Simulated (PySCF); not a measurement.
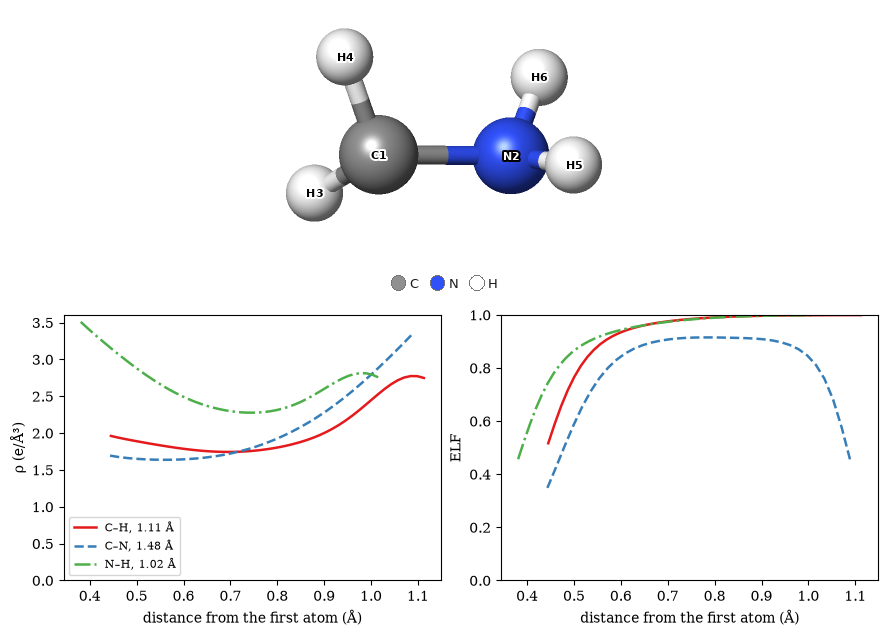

*CH$_{4}$N (aminomethyl anion) (charge −1). Total electron density and electron localisation function along straight lines between neighbouring atoms. The curves leave out the atomic cores. The structure is drawn too.*

Geometry: PBE0-D3(BJ)/ma-def2-SVP.

Level of theory: DFT single point, gas phase, functional PBE0 (PySCF 2.14.0, density-fitted response routines).

```yaml
atoms:
  - { symbol: C, position_ang: [-0.6998, 0.3154, 0.1110] }
  - { symbol: N, position_ang: [0.7301, -0.0324, 0.2409] }
  - { symbol: H, position_ang: [-1.2928, -0.2740, 0.8450] }
  - { symbol: H, position_ang: [-1.1054, 0.0877, -0.9072] }
  - { symbol: H, position_ang: [1.3212, 0.7475, -0.0290] }
  - { symbol: H, position_ang: [1.0522, -0.8400, -0.3054] }
```

Q: What kind of bonding do the profiles show?

A: C–H (1.11 Å): the density is about 1.8 e/Å³ at the midpoint; the ELF climbs to about 1 towards the hydrogen, as it does in any bond to H; a covalent bond by its length.
C–N (1.48 Å): ρ at the midpoint is about 1.8 e/Å³; the ELF peaks at about 0.90 between the atoms (a covalent bond).
N–H (1.02 Å): ρ is about 2.8 e/Å³ halfway; the ELF climbs to about 1 towards the hydrogen: a covalent bond by its length.

Cost: the PySCF run behind this (6 atoms in its input) took 1.4 s (wall time) on one thread of Intel Xeon 6975P-C, with a peak memory of 0.38 GiB. The host was shared with other jobs.
